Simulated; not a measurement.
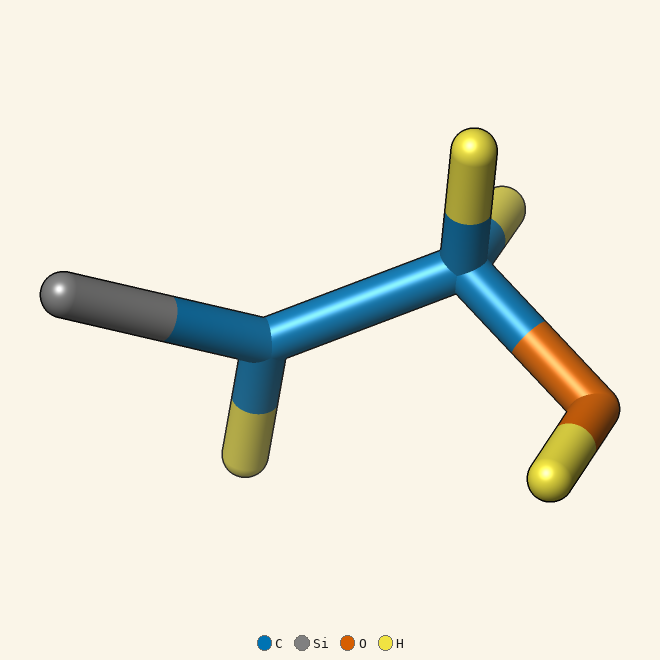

The geometry was computed by an optimisation with PBE0-D4/def2-TZVP. No frequency run is at hand to confirm it as a minimum. Method: RKS PBE0-D4/def2-TZVPP.

Q: Give the HOMO–LUMO gap at this level.

A: 3.82 eV.

Q: Estimate the HOMO energy (Kohn–Sham orbital).

A: −6.58 eV.

Q: What is the dispersion correction?

A: −12.6 kJ/mol.

Time and hardware: the PBE0-D4/def2-TZVPP run behind this (8 atoms in its input) took 3.3 s (wall time) on 2 threads of Arm Neoverse V1. The host was shared, so the time is rough. The program was a development build.
